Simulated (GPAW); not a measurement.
# Eigenchannels: Si chain with one P atom in line

The transmission of a Si chain with one P atom in line is taken apart here into eigenchannels, independent ways through the junction (PBE in GPAW, DZP basis). They are numbered by size at each energy, so that one number can stand for different waves at different energies. The atoms stand where they were built, without relaxation. Both spins are treated alike.

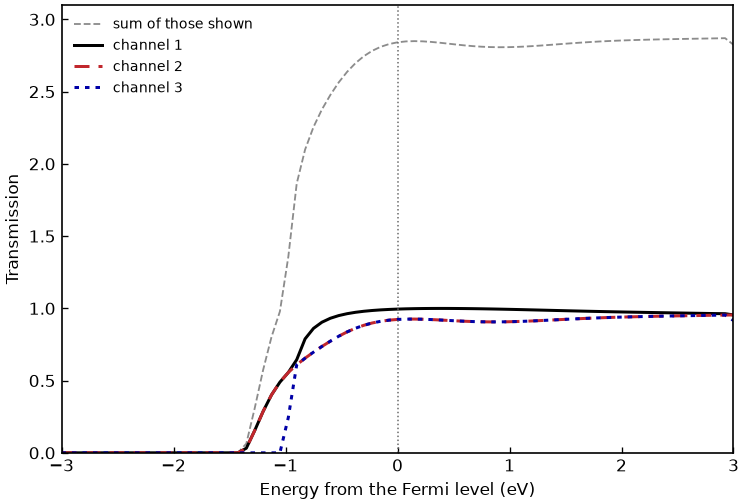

At the Fermi level channel 1, channel 2 and channel 3 pass 0.99, 0.92 and 0.92 of an electron wave for each spin. In this window channel 2 passes more than a tenth only from −1.27 eV on. The leads are straight, evenly spaced chains, which a free chain of such atoms needn't be.

Unless a measurement is named, the values are calculated.

Measured cost: 60 s on 1 thread of Arm Neoverse N1, shared host (GPAW, transmission, PBE, LCAO, Si10P, 11 atoms, k-mesh 1×1×3, basis dzp, transverse mesh 1×1).
